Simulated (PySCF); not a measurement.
**C$_{5}$H$_{7}$O (charge +1): excited-state calculation**

C$_{5}$H$_{7}$O, charge +1, computed with TDDFT PBE0/def2-SVPD, vertical, gas phase, core orbitals frozen in the response (PySCF 2.14.0).

The geometry comes from this level: GFN2-xTB.

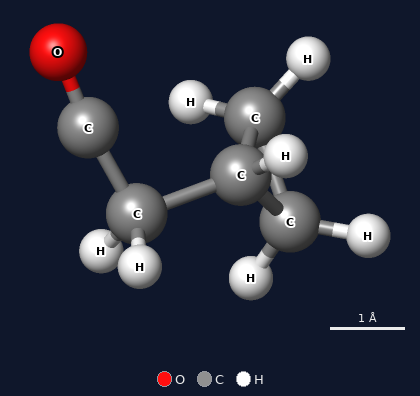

**Figure 1.** The structure (ball-and-stick view, seen at a tilt).

Results in brief:

| quantity | value |
| --- | --- |
| outcome | converged |
| total energy | −269.134127 hartree |
| HOMO | −13.71 eV |
| LUMO | −7.64 eV |
| mean polarisability | 54.25 a.u. |
| lowest singlet excitation | 4.87 eV |
| hardware | 1 CPU thread, shared host |
| wall time | 15 s |
| peak memory | 0.74 GiB |

Input file:
```
{"job": {"kind": "uv", "xc": "PBE0", "basis": "def2-SVPD", "nstates": 6, "ntriplets": 2}, "charge": 1, "multiplicity": 1}
O      2.600765     0.958501     0.937304
C      1.946139     0.093177     0.661605
C      1.025305    -0.843841     0.237505
C      0.029220     0.031566    -0.571107
C     -1.436830    -0.275652    -0.416252
C     -0.881448     0.988456     0.147449
H      0.525338    -1.329537     1.085920
H      1.472232    -1.631915    -0.381035
H      0.398646     0.306194    -1.548971
H     -1.734284    -1.061604     0.260286
H     -2.036689    -0.232191    -1.312548
H     -1.114557     1.922676    -0.338326
H     -0.798225     1.074654     1.220442
```

The first line tells a small driver script what to run in PySCF; the rest is the geometry in Å.

Command:
```bash
OMP_NUM_THREADS=1 python <driver script> task.json out
```

Log:
```
coarse grid: 10856 points
cycle   1  E = -268.9718112540  dE =  1.335e+00  |g| = 6.930e-01  |ddm| = 5.303e+00
cycle   2  E = -268.5822768642  dE =  3.895e-01  |g| = 1.617e+00  |ddm| = 3.530e+00
cycle   3  E = -269.0796739900  dE = -4.974e-01  |g| = 1.671e-01  |ddm| = 1.914e+00
cycle   4  E = -269.0862981779  dE = -6.624e-03  |g| = 5.969e-02  |ddm| = 4.691e-01
cycle   5  E = -269.0870915087  dE = -7.933e-04  |g| = 1.317e-02  |ddm| = 1.033e-01
cycle   6  E = -269.0871303663  dE = -3.886e-05  |g| = 3.304e-03  |ddm| = 2.781e-02
cycle   7  E = -269.0871328513  dE = -2.485e-06  |g| = 8.972e-04  |ddm| = 6.747e-03
final grid: 104856 points
cycle   8  E = -269.1340903192  dE = -1.614e-05  |g| = 1.318e-02  |ddm| = 1.505e-01
cycle   9  E = -269.1339768727  dE =  1.134e-04  |g| = 2.763e-02  |ddm| = 3.699e-02
cycle  10  E = -269.1341251533  dE = -1.483e-04  |g| = 2.784e-03  |ddm| = 2.288e-02
cycle  11  E = -269.1341268992  dE = -1.746e-06  |g| = 2.553e-04  |ddm| = 4.722e-03
cycle  12  E = -269.1341269152  dE = -1.600e-08  |g| = 1.006e-04  |ddm| = 9.406e-04
cycle  13  E = -269.1341269177  dE = -2.502e-09  |g| = 2.704e-05  |ddm| = 2.356e-04
cycle  14  E = -269.1341269178  dE = -1.537e-10  |g| = 9.320e-06  |ddm| = 6.843e-05
```

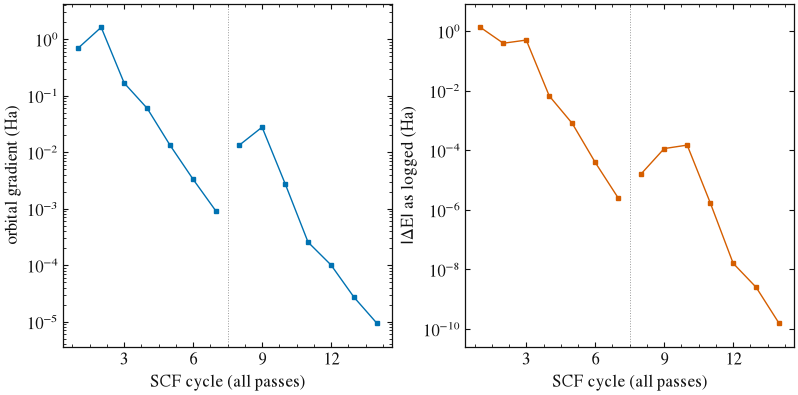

**Figure 2.** Convergence of the self-consistent field: orbital gradient and size of the energy change against the SCF cycle. The dotted line marks the change from a coarse to the final integration grid. The first 7 cycles use a coarse grid, the final grid takes over at cycle 8, and the field converges after 14 cycles in all.

```
converged SCF energy = -269.1341269178

Static polarisability (au): isotropic 54.245, principal 42.317 50.769 69.650

Singlet excitations
state   eV       nm        f      main configurations
  1   4.8726    254.5   0.00059   H-1->L 0.71, H->L 0.28
  2   4.9440    250.8   0.00066   H->L 0.67, H-1->L 0.28
  3   5.0730    244.4   0.00313   H-1->L+1 0.60, H->L+1 0.36
  4   5.2763    235.0   0.08385   H->L+1 0.62, H-1->L+1 0.34
  5   6.3595    195.0   0.00509   H-2->L 0.97
  6   6.5165    190.3   0.00437   H-2->L+1 0.97

Triplet excitations (Tamm-Dancoff, eV): 4.6433 4.7594
```

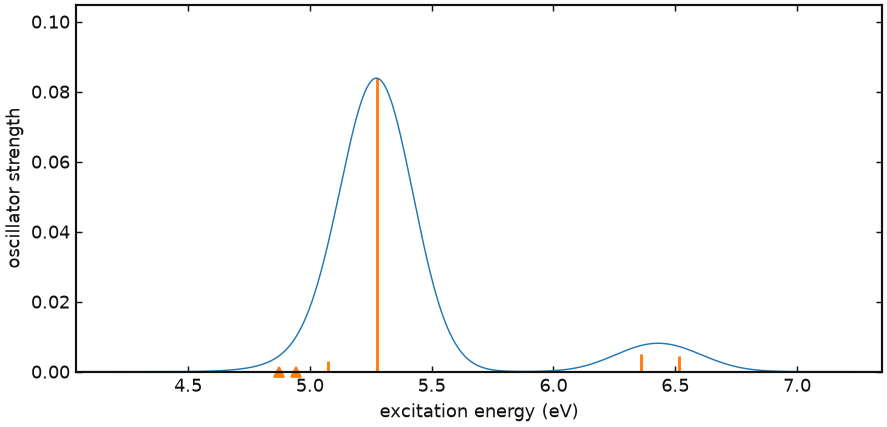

**Figure 3.** Computed excitations as sticks (degenerate states added up, dark ones marked on the axis), with a Gaussian envelope of 0.35 eV full width at half maximum, scaled to the tallest. Of the 6 states the lowest lies at 4.87 eV (f = 0.001); the strongest line is at 5.28 eV, or 235 nm (f = 0.084).

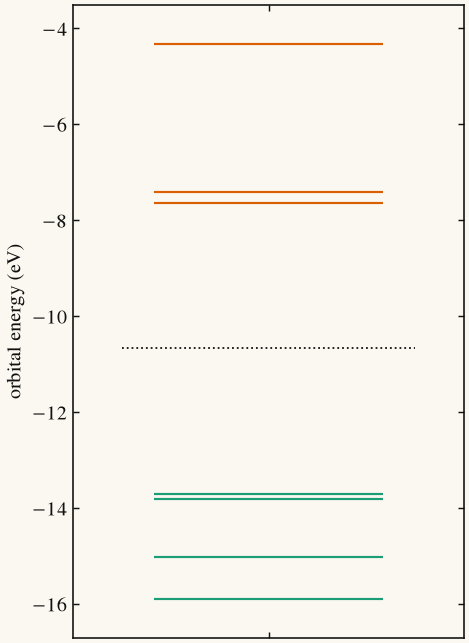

**Figure 4.** Orbital energies near the frontier; the dotted line parts filled from empty levels, and levels within 0.02 eV of each other stand side by side. Highest filled −13.71 eV, lowest empty −7.64 eV, 6.07 eV apart.

Hardware used: one thread of Arm Neoverse V2. The machine was shared with other jobs.
